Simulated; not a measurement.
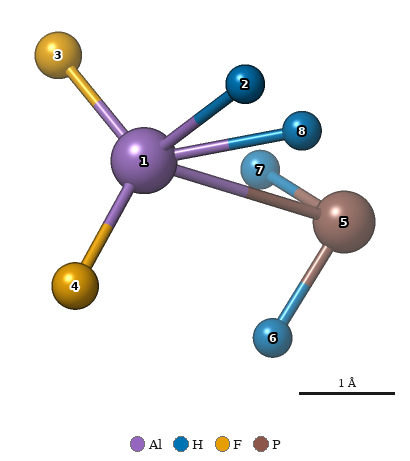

*The starting structure (ball-and-stick view, seen at a tilt; atoms are numbered from 1 in the order of the input). Sticks mark near contacts.*

# Run report: AlPH$_{4}$F$_{2}$, molecular dynamics (part 1 of 5)

The run: molecular dynamics of AlPH$_{4}$F$_{2}$. Method and program: RKS PBE/def2-SVP.

It belongs to a series of runs on one base structure; here: dynamics from the highest image of the converged band. Figures and captions count atoms from 1; the log counts them from 0 in places.

Input
```yaml
crystal:
  periodic: [false, false, false]
  atoms:
    - { symbol: Al, position_ang: [0.075786, -0.436995, 0.084308] }
    - { symbol: H, position_ang: [-0.136791, 0.159698, 1.693728] }
    - { symbol: F, position_ang: [1.556112, 0.039735, -0.535672] }
    - { symbol: F, position_ang: [-1.330956, -0.259528, -0.806039] }
    - { symbol: P, position_ang: [0.207355, -2.695149, 1.181048] }
    - { symbol: H, position_ang: [-0.753589, -2.825783, 0.111967] }
    - { symbol: H, position_ang: [1.353577, -2.607569, 0.308087] }
    - { symbol: H, position_ang: [-0.023794, -0.952309, 1.718573] }
basis:
  gaussian: { orbitals: def2-SVP }
hamiltonian:
  xc: pbe
md:
  timestep: 0.5
  n_steps: 200
  ensemble: nve
  temperature: 300.0
  initial_velocities: maxwell_boltzmann
  seed: 5239
```

Launched with:
```bash
dft run input.yaml --threads 2 --pin off --max-ram 3072MiB --backend cpu --events-out ev --progress --plain --runs-dir out
```

What the program printed
```
Engine: dft, aarch64-unknown-linux-gnu
Functional definition: PBE
  parameter kappa = 0.804
  parameter beta = 0.06672455060314922
  exchange = pbe_x(kappa = kappa, mu = beta*pi^2/3)
  correlation = pbe_c(beta = beta)
928 factors; their error is unknown
mean field evaluation 1: about -21360.0120 eV, gradient 5.1e1 eV
mean field evaluation 2: about -21341.3078 eV, gradient 1.2e2 eV
mean field evaluation 4: about -21364.1962 eV, gradient 2.7e0 eV
mean field evaluation 8: about -21364.1764 eV, gradient 1.1e-1 eV
mean field evaluation 16: about -21364.1765 eV, gradient 6.0e-5 eV
mean field -21364.17647392 eV, -785.1190042578 hartree, gradient 6.0e-5 eV, S^2 0.000000; 0 other end points of the search recorded, 0 dependent functions left out
the calculation of the forces begins
reference -21364.17651266 eV, -785.1190056812 hartree; 25, 25 occupied and 59, 59 virtual orbitals, 928 factors
md step     0: t =     0.00 fs  T =   300.0 K  F+E_penalty+E_count = -21364.17647392 eV  E_kin = 0.232668 eV  conserved = -21363.94380593 eV  (26 SCF iters)
these checks for a lower state are left out or cut short: starts, cluster_reference, orbital_swaps, neighbouring_geometries, increment
928 factors; their error is unknown
mean field -21364.17533592 eV, -785.1189624369 hartree, gradient 1.7e-5 eV, S^2 0.000000; 0 other end points of the search recorded, 0 dependent functions left out
the calculation of the forces begins
reference -21364.17537468 eV, -785.1189638614 hartree; 25, 25 occupied and 59, 59 virtual orbitals, 928 factors
md step     1: t =     0.50 fs  T =   298.5 K  F+E_penalty+E_count = -21364.17533592 eV  E_kin = 0.231537 eV  conserved = -21363.94379915 eV  (29 SCF iters)
[... from here on the SCF iterations and repeated set-up lines of each step are left out, up to the last step ...]
md step     2: t =     1.00 fs  T =   294.3 K  F+E_penalty+E_count = -21364.17204918 eV  E_kin = 0.228267 eV  conserved = -21363.94378245 eV  (29 SCF iters)
md step     3: t =     1.50 fs  T =   287.7 K  F+E_penalty+E_count = -21364.16687457 eV  E_kin = 0.223117 eV  conserved = -21363.94375783 eV  (29 SCF iters)
md step     4: t =     2.00 fs  T =   279.1 K  F+E_penalty+E_count = -21364.16019976 eV  E_kin = 0.216472 eV  conserved = -21363.94372818 eV  (28 SCF iters)
md step     5: t =     2.50 fs  T =   269.2 K  F+E_penalty+E_count = -21364.15249311 eV  E_kin = 0.208796 eV  conserved = -21363.94369701 eV  (29 SCF iters)
md step     6: t =     3.00 fs  T =   258.6 K  F+E_penalty+E_count = -21364.14424999 eV  E_kin = 0.200582 eV  conserved = -21363.94366751 eV  (29 SCF iters)
md step     7: t =     3.50 fs  T =   247.9 K  F+E_penalty+E_count = -21364.13594175 eV  E_kin = 0.192300 eV  conserved = -21363.94364219 eV  (29 SCF iters)
md step     8: t =     4.00 fs  T =   237.7 K  F+E_penalty+E_count = -21364.12797598 eV  E_kin = 0.184354 eV  conserved = -21363.94362245 eV  (29 SCF iters)
md step     9: t =     4.50 fs  T =   228.3 K  F+E_penalty+E_count = -21364.12067435 eV  E_kin = 0.177066 eV  conserved = -21363.94360818 eV  (28 SCF iters)
md step    10: t =     5.00 fs  T =   220.1 K  F+E_penalty+E_count = -21364.11427143 eV  E_kin = 0.170673 eV  conserved = -21363.94359869 eV  (29 SCF iters)
md step    11: t =     5.50 fs  T =   213.2 K  F+E_penalty+E_count = -21364.10892919 eV  E_kin = 0.165337 eV  conserved = -21363.94359201 eV  (28 SCF iters)
md step    12: t =     6.00 fs  T =   207.8 K  F+E_penalty+E_count = -21364.10476467 eV  E_kin = 0.161178 eV  conserved = -21363.94358622 eV  (29 SCF iters)
md step    13: t =     6.50 fs  T =   204.1 K  F+E_penalty+E_count = -21364.10187972 eV  E_kin = 0.158300 eV  conserved = -21363.94357964 eV  (29 SCF iters)
md step    14: t =     7.00 fs  T =   202.2 K  F+E_penalty+E_count = -21364.10038704 eV  E_kin = 0.156816 eV  conserved = -21363.94357123 eV  (28 SCF iters)
md step    15: t =     7.50 fs  T =   202.3 K  F+E_penalty+E_count = -21364.10042698 eV  E_kin = 0.156866 eV  conserved = -21363.94356064 eV  (29 SCF iters)
md step    16: t =     8.00 fs  T =   204.5 K  F+E_penalty+E_count = -21364.10217327 eV  E_kin = 0.158625 eV  conserved = -21363.94354818 eV  (29 SCF iters)
md step    17: t =     8.50 fs  T =   209.3 K  F+E_penalty+E_count = -21364.10582846 eV  E_kin = 0.162294 eV  conserved = -21363.94353466 eV  (29 SCF iters)
md step    18: t =     9.00 fs  T =   216.7 K  F+E_penalty+E_count = -21364.11161187 eV  E_kin = 0.168091 eV  conserved = -21363.94352116 eV  (27 SCF iters)
md step    19: t =     9.50 fs  T =   227.2 K  F+E_penalty+E_count = -21364.11974337 eV  E_kin = 0.176235 eV  conserved = -21363.94350886 eV  (28 SCF iters)
md step    20: t =    10.00 fs  T =   241.0 K  F+E_penalty+E_count = -21364.13042610 eV  E_kin = 0.186927 eV  conserved = -21363.94349886 eV  (28 SCF iters)
md step    21: t =    10.50 fs  T =   258.3 K  F+E_penalty+E_count = -21364.14383020 eV  E_kin = 0.200338 eV  conserved = -21363.94349245 eV  (28 SCF iters)
md step    22: t =    11.00 fs  T =   279.3 K  F+E_penalty+E_count = -21364.16007638 eV  E_kin = 0.216586 eV  conserved = -21363.94349073 eV  (28 SCF iters)
md step    23: t =    11.50 fs  T =   303.9 K  F+E_penalty+E_count = -21364.17921942 eV  E_kin = 0.235723 eV  conserved = -21363.94349598 eV  (28 SCF iters)
md step    24: t =    12.00 fs  T =   332.3 K  F+E_penalty+E_count = -21364.20122265 eV  E_kin = 0.257712 eV  conserved = -21363.94351036 eV  (27 SCF iters)
md step    25: t =    12.50 fs  T =   364.1 K  F+E_penalty+E_count = -21364.22592392 eV  E_kin = 0.282385 eV  conserved = -21363.94353872 eV  (28 SCF iters)
md step    26: t =    13.00 fs  T =   398.9 K  F+E_penalty+E_count = -21364.25297817 eV  E_kin = 0.309391 eV  conserved = -21363.94358681 eV  (28 SCF iters)
md step    27: t =    13.50 fs  T =   436.0 K  F+E_penalty+E_count = -21364.28178040 eV  E_kin = 0.338118 eV  conserved = -21363.94366219 eV  (27 SCF iters)
md step    28: t =    14.00 fs  T =   474.0 K  F+E_penalty+E_count = -21364.31136866 eV  E_kin = 0.367596 eV  conserved = -21363.94377238 eV  (28 SCF iters)
md step    29: t =    14.50 fs  T =   511.1 K  F+E_penalty+E_count = -21364.34033043 eV  E_kin = 0.396409 eV  conserved = -21363.94392185 eV  (27 SCF iters)
md step    30: t =    15.00 fs  T =   545.0 K  F+E_penalty+E_count = -21364.36676119 eV  E_kin = 0.422654 eV  conserved = -21363.94410685 eV  (27 SCF iters)
md step    31: t =    15.50 fs  T =   572.6 K  F+E_penalty+E_count = -21364.38835486 eV  E_kin = 0.444050 eV  conserved = -21363.94430481 eV  (27 SCF iters)
md step    32: t =    16.00 fs  T =   590.9 K  F+E_penalty+E_count = -21364.40274891 eV  E_kin = 0.458277 eV  conserved = -21363.94447236 eV  (26 SCF iters)
md step    33: t =    16.50 fs  T =   597.8 K  F+E_penalty+E_count = -21364.40819469 eV  E_kin = 0.463653 eV  conserved = -21363.94454211 eV  (26 SCF iters)
md step    34: t =    17.00 fs  T =   593.2 K  F+E_penalty+E_count = -21364.40452782 eV  E_kin = 0.460084 eV  conserved = -21363.94444403 eV  (27 SCF iters)
md step    35: t =    17.50 fs  T =   580.2 K  F+E_penalty+E_count = -21364.39413426 eV  E_kin = 0.449990 eV  conserved = -21363.94414409 eV  (26 SCF iters)
md step    36: t =    18.00 fs  T =   565.6 K  F+E_penalty+E_count = -21364.38233611 eV  E_kin = 0.438645 eV  conserved = -21363.94369077 eV  (26 SCF iters)
md step    37: t =    18.50 fs  T =   558.7 K  F+E_penalty+E_count = -21364.37655148 eV  E_kin = 0.433321 eV  conserved = -21363.94323076 eV  (27 SCF iters)
md step    38: t =    19.00 fs  T =   568.7 K  F+E_penalty+E_count = -21364.38405023 eV  E_kin = 0.441092 eV  conserved = -21363.94295838 eV  (26 SCF iters)
md step    39: t =    19.50 fs  T =   600.9 K  F+E_penalty+E_count = -21364.40907662 eV  E_kin = 0.466066 eV  conserved = -21363.94301076 eV  (27 SCF iters)
md step    40: t =    20.00 fs  T =   654.3 K  F+E_penalty+E_count = -21364.45085604 eV  E_kin = 0.507476 eV  conserved = -21363.94338011 eV  (27 SCF iters)
md step    41: t =    20.50 fs  T =   721.8 K  F+E_penalty+E_count = -21364.50372082 eV  E_kin = 0.559803 eV  conserved = -21363.94391779 eV  (27 SCF iters)
md step    42: t =    21.00 fs  T =   792.8 K  F+E_penalty+E_count = -21364.55929551 eV  E_kin = 0.614868 eV  conserved = -21363.94442741 eV  (27 SCF iters)
md step    43: t =    21.50 fs  T =   857.0 K  F+E_penalty+E_count = -21364.60944020 eV  E_kin = 0.664675 eV  conserved = -21363.94476508 eV  (27 SCF iters)
md step    44: t =    22.00 fs  T =   907.2 K  F+E_penalty+E_count = -21364.64848097 eV  E_kin = 0.703596 eV  conserved = -21363.94488449 eV  (27 SCF iters)
md step    45: t =    22.50 fs  T =   940.2 K  F+E_penalty+E_count = -21364.67402893 eV  E_kin = 0.729210 eV  conserved = -21363.94481905 eV  (28 SCF iters)
md step    46: t =    23.00 fs  T =   956.7 K  F+E_penalty+E_count = -21364.68658986 eV  E_kin = 0.741952 eV  conserved = -21363.94463803 eV  (27 SCF iters)
md step    47: t =    23.50 fs  T =   959.5 K  F+E_penalty+E_count = -21364.68857693 eV  E_kin = 0.744166 eV  conserved = -21363.94441088 eV  (27 SCF iters)
md step    48: t =    24.00 fs  T =   953.0 K  F+E_penalty+E_count = -21364.68327065 eV  E_kin = 0.739083 eV  conserved = -21363.94418748 eV  (27 SCF iters)
md step    49: t =    24.50 fs  T =   941.3 K  F+E_penalty+E_count = -21364.67402613 eV  E_kin = 0.730030 eV  conserved = -21363.94399647 eV  (28 SCF iters)
md step    50: t =    25.00 fs  T =   928.3 K  F+E_penalty+E_count = -21364.66379443 eV  E_kin = 0.719944 eV  conserved = -21363.94385013 eV  (28 SCF iters)
md step    51: t =    25.50 fs  T =   917.0 K  F+E_penalty+E_count = -21364.65490377 eV  E_kin = 0.711156 eV  conserved = -21363.94374827 eV  (27 SCF iters)
md step    52: t =    26.00 fs  T =   909.5 K  F+E_penalty+E_count = -21364.64901997 eV  E_kin = 0.705333 eV  conserved = -21363.94368658 eV  (28 SCF iters)
md step    53: t =    26.50 fs  T =   907.1 K  F+E_penalty+E_count = -21364.64719454 eV  E_kin = 0.703537 eV  conserved = -21363.94365730 eV  (28 SCF iters)
md step    54: t =    27.00 fs  T =   910.7 K  F+E_penalty+E_count = -21364.64995489 eV  E_kin = 0.706300 eV  conserved = -21363.94365531 eV  (28 SCF iters)
md step    55: t =    27.50 fs  T =   920.2 K  F+E_penalty+E_count = -21364.65738425 eV  E_kin = 0.713708 eV  conserved = -21363.94367650 eV  (28 SCF iters)
md step    56: t =    28.00 fs  T =   935.4 K  F+E_penalty+E_count = -21364.66918045 eV  E_kin = 0.725461 eV  conserved = -21363.94371965 eV  (28 SCF iters)
md step    57: t =    28.50 fs  T =   955.3 K  F+E_penalty+E_count = -21364.68467867 eV  E_kin = 0.740892 eV  conserved = -21363.94378651 eV  (27 SCF iters)
md step    58: t =    29.00 fs  T =   978.6 K  F+E_penalty+E_count = -21364.70284070 eV  E_kin = 0.758961 eV  conserved = -21363.94387936 eV  (28 SCF iters)
md step    59: t =    29.50 fs  T =  1003.4 K  F+E_penalty+E_count = -21364.72223169 eV  E_kin = 0.778232 eV  conserved = -21363.94400004 eV  (27 SCF iters)
md step    60: t =    30.00 fs  T =  1027.5 K  F+E_penalty+E_count = -21364.74101689 eV  E_kin = 0.796870 eV  conserved = -21363.94414674 eV  (27 SCF iters)
md step    61: t =    30.50 fs  T =  1047.9 K  F+E_penalty+E_count = -21364.75703290 eV  E_kin = 0.812727 eV  conserved = -21363.94430566 eV  (26 SCF iters)
md step    62: t =    31.00 fs  T =  1061.9 K  F+E_penalty+E_count = -21364.76802057 eV  E_kin = 0.823571 eV  conserved = -21363.94444932 eV  (28 SCF iters)
md step    63: t =    31.50 fs  T =  1067.0 K  F+E_penalty+E_count = -21364.77207950 eV  E_kin = 0.827548 eV  conserved = -21363.94453178 eV  (28 SCF iters)
md step    64: t =    32.00 fs  T =  1062.3 K  F+E_penalty+E_count = -21364.76836765 eV  E_kin = 0.823870 eV  conserved = -21363.94449722 eV  (28 SCF iters)
md step    65: t =    32.50 fs  T =  1049.1 K  F+E_penalty+E_count = -21364.75791147 eV  E_kin = 0.813610 eV  conserved = -21363.94430179 eV  (28 SCF iters)
md step    66: t =    33.00 fs  T =  1031.8 K  F+E_penalty+E_count = -21364.74418958 eV  E_kin = 0.800242 eV  conserved = -21363.94394747 eV  (28 SCF iters)
md step    67: t =    33.50 fs  T =  1018.0 K  F+E_penalty+E_count = -21364.73299800 eV  E_kin = 0.789487 eV  conserved = -21363.94351140 eV  (28 SCF iters)
md step    68: t =    34.00 fs  T =  1016.1 K  F+E_penalty+E_count = -21364.73120252 eV  E_kin = 0.788061 eV  conserved = -21363.94314108 eV  (27 SCF iters)
md step    69: t =    34.50 fs  T =  1033.5 K  F+E_penalty+E_count = -21364.74450062 eV  E_kin = 0.801504 eV  conserved = -21363.94299663 eV  (28 SCF iters)
md step    70: t =    35.00 fs  T =  1072.6 K  F+E_penalty+E_count = -21364.77506035 eV  E_kin = 0.831898 eV  conserved = -21363.94316274 eV  (28 SCF iters)
md step    71: t =    35.50 fs  T =  1130.4 K  F+E_penalty+E_count = -21364.82028767 eV  E_kin = 0.876691 eV  conserved = -21363.94359705 eV  (27 SCF iters)
md step    72: t =    36.00 fs  T =  1198.3 K  F+E_penalty+E_count = -21364.87347463 eV  E_kin = 0.929324 eV  conserved = -21363.94415085 eV  (28 SCF iters)
md step    73: t =    36.50 fs  T =  1265.3 K  F+E_penalty+E_count = -21364.92600366 eV  E_kin = 0.981352 eV  conserved = -21363.94465152 eV  (28 SCF iters)
md step    74: t =    37.00 fs  T =  1321.6 K  F+E_penalty+E_count = -21364.96994019 eV  E_kin = 1.024961 eV  conserved = -21363.94497922 eV  (28 SCF iters)
md step    75: t =    37.50 fs  T =  1360.0 K  F+E_penalty+E_count = -21364.99988916 eV  E_kin = 1.054793 eV  conserved = -21363.94509613 eV  (28 SCF iters)
md step    76: t =    38.00 fs  T =  1377.9 K  F+E_penalty+E_count = -21365.01365523 eV  E_kin = 1.068625 eV  conserved = -21363.94502977 eV  (28 SCF iters)
md step    77: t =    38.50 fs  T =  1375.9 K  F+E_penalty+E_count = -21365.01191053 eV  E_kin = 1.067074 eV  conserved = -21363.94483702 eV  (28 SCF iters)
md step    78: t =    39.00 fs  T =  1357.5 K  F+E_penalty+E_count = -21364.99736416 eV  E_kin = 1.052784 eV  conserved = -21363.94457981 eV  (27 SCF iters)
md step    79: t =    39.50 fs  T =  1327.5 K  F+E_penalty+E_count = -21364.97384072 eV  E_kin = 1.029534 eV  conserved = -21363.94430626 eV  (27 SCF iters)
md step    80: t =    40.00 fs  T =  1291.3 K  F+E_penalty+E_count = -21364.94551659 eV  E_kin = 1.001467 eV  conserved = -21363.94405005 eV  (28 SCF iters)
md step    81: t =    40.50 fs  T =  1254.0 K  F+E_penalty+E_count = -21364.91637434 eV  E_kin = 0.972543 eV  conserved = -21363.94383145 eV  (27 SCF iters)
md step    82: t =    41.00 fs  T =  1220.0 K  F+E_penalty+E_count = -21364.88986059 eV  E_kin = 0.946200 eV  conserved = -21363.94366027 eV  (28 SCF iters)
md step    83: t =    41.50 fs  T =  1192.9 K  F+E_penalty+E_count = -21364.86869823 eV  E_kin = 0.925158 eV  conserved = -21363.94354062 eV  (28 SCF iters)
md step    84: t =    42.00 fs  T =  1175.1 K  F+E_penalty+E_count = -21364.85479736 eV  E_kin = 0.911324 eV  conserved = -21363.94347348 eV  (27 SCF iters)
md step    85: t =    42.50 fs  T =  1167.9 K  F+E_penalty+E_count = -21364.84922078 eV  E_kin = 0.905761 eV  conserved = -21363.94346023 eV  (27 SCF iters)
md step    86: t =    43.00 fs  T =  1171.6 K  F+E_penalty+E_count = -21364.85216104 eV  E_kin = 0.908658 eV  conserved = -21363.94350300 eV  (28 SCF iters)
md step    87: t =    43.50 fs  T =  1185.3 K  F+E_penalty+E_count = -21364.86290707 eV  E_kin = 0.919302 eV  conserved = -21363.94360519 eV  (28 SCF iters)
md step    88: t =    44.00 fs  T =  1206.9 K  F+E_penalty+E_count = -21364.87979516 eV  E_kin = 0.936023 eV  conserved = -21363.94377232 eV  (28 SCF iters)
md step    89: t =    44.50 fs  T =  1232.9 K  F+E_penalty+E_count = -21364.90015971 eV  E_kin = 0.956154 eV  conserved = -21363.94400542 eV  (28 SCF iters)
md step    90: t =    45.00 fs  T =  1258.5 K  F+E_penalty+E_count = -21364.92035345 eV  E_kin = 0.976056 eV  conserved = -21363.94429738 eV  (28 SCF iters)
md step    91: t =    45.50 fs  T =  1278.2 K  F+E_penalty+E_count = -21364.93592465 eV  E_kin = 0.991305 eV  conserved = -21363.94461957 eV  (27 SCF iters)
md step    92: t =    46.00 fs  T =  1285.8 K  F+E_penalty+E_count = -21364.94210386 eV  E_kin = 0.997187 eV  conserved = -21363.94491715 eV  (28 SCF iters)
md step    93: t =    46.50 fs  T =  1276.0 K  F+E_penalty+E_count = -21364.93470813 eV  E_kin = 0.989605 eV  conserved = -21363.94510288 eV  (27 SCF iters)
md step    94: t =    47.00 fs  T =  1246.1 K  F+E_penalty+E_count = -21364.91148355 eV  E_kin = 0.966409 eV  conserved = -21363.94507440 eV  (28 SCF iters)
md step    95: t =    47.50 fs  T =  1197.7 K  F+E_penalty+E_count = -21364.87361188 eV  E_kin = 0.928856 eV  conserved = -21363.94475588 eV  (28 SCF iters)
md step    96: t =    48.00 fs  T =  1138.0 K  F+E_penalty+E_count = -21364.82672589 eV  E_kin = 0.882562 eV  conserved = -21363.94416355 eV  (28 SCF iters)
md step    97: t =    48.50 fs  T =  1079.3 K  F+E_penalty+E_count = -21364.78049746 eV  E_kin = 0.837047 eV  conserved = -21363.94345041 eV  (28 SCF iters)
md step    98: t =    49.00 fs  T =  1035.8 K  F+E_penalty+E_count = -21364.74619696 eV  E_kin = 0.803320 eV  conserved = -21363.94287696 eV  (26 SCF iters)
md step    99: t =    49.50 fs  T =  1018.7 K  F+E_penalty+E_count = -21364.73275757 eV  E_kin = 0.790076 eV  conserved = -21363.94268169 eV  (27 SCF iters)
md step   100: t =    50.00 fs  T =  1031.9 K  F+E_penalty+E_count = -21364.74323334 eV  E_kin = 0.800298 eV  conserved = -21363.94293569 eV  (28 SCF iters)
md step   101: t =    50.50 fs  T =  1070.5 K  F+E_penalty+E_count = -21364.77373280 eV  E_kin = 0.830231 eV  conserved = -21363.94350168 eV  (27 SCF iters)
md step   102: t =    51.00 fs  T =  1123.4 K  F+E_penalty+E_count = -21364.81541449 eV  E_kin = 0.871281 eV  conserved = -21363.94413361 eV  (27 SCF iters)
md step   103: t =    51.50 fs  T =  1177.9 K  F+E_penalty+E_count = -21364.85814511 eV  E_kin = 0.913522 eV  conserved = -21363.94462338 eV  (27 SCF iters)
md step   104: t =    52.00 fs  T =  1223.4 K  F+E_penalty+E_count = -21364.89370978 eV  E_kin = 0.948830 eV  conserved = -21363.94488012 eV  (27 SCF iters)
md step   105: t =    52.50 fs  T =  1253.8 K  F+E_penalty+E_count = -21364.91734786 eV  E_kin = 0.972428 eV  conserved = -21363.94491952 eV  (27 SCF iters)
md step   106: t =    53.00 fs  T =  1267.3 K  F+E_penalty+E_count = -21364.92769462 eV  E_kin = 0.982889 eV  conserved = -21363.94480610 eV  (27 SCF iters)
md step   107: t =    53.50 fs  T =  1265.3 K  F+E_penalty+E_count = -21364.92590323 eV  E_kin = 0.981295 eV  conserved = -21363.94460810 eV  (28 SCF iters)
md step   108: t =    54.00 fs  T =  1251.0 K  F+E_penalty+E_count = -21364.91463837 eV  E_kin = 0.970262 eV  conserved = -21363.94437616 eV  (28 SCF iters)
md step   109: t =    54.50 fs  T =  1229.0 K  F+E_penalty+E_count = -21364.89728103 eV  E_kin = 0.953140 eV  conserved = -21363.94414113 eV  (28 SCF iters)
md step   110: t =    55.00 fs  T =  1203.6 K  F+E_penalty+E_count = -21364.87739640 eV  E_kin = 0.933473 eV  conserved = -21363.94392302 eV  (28 SCF iters)
md step   111: t =    55.50 fs  T =  1179.3 K  F+E_penalty+E_count = -21364.85838004 eV  E_kin = 0.914644 eV  conserved = -21363.94373561 eV  (28 SCF iters)
md step   112: t =    56.00 fs  T =  1159.9 K  F+E_penalty+E_count = -21364.84320022 eV  E_kin = 0.899610 eV  conserved = -21363.94359065 eV  (29 SCF iters)
md step   113: t =    56.50 fs  T =  1148.4 K  F+E_penalty+E_count = -21364.83418032 eV  E_kin = 0.890681 eV  conserved = -21363.94349898 eV  (29 SCF iters)
```

Time and hardware: the PBE/def2-SVP dynamics run behind this (8 atoms in its input) took 4.1 min on 2 threads of Arm Neoverse V1, with a peak memory of 0.11 GiB. The host was shared with other jobs. The program was a development build.
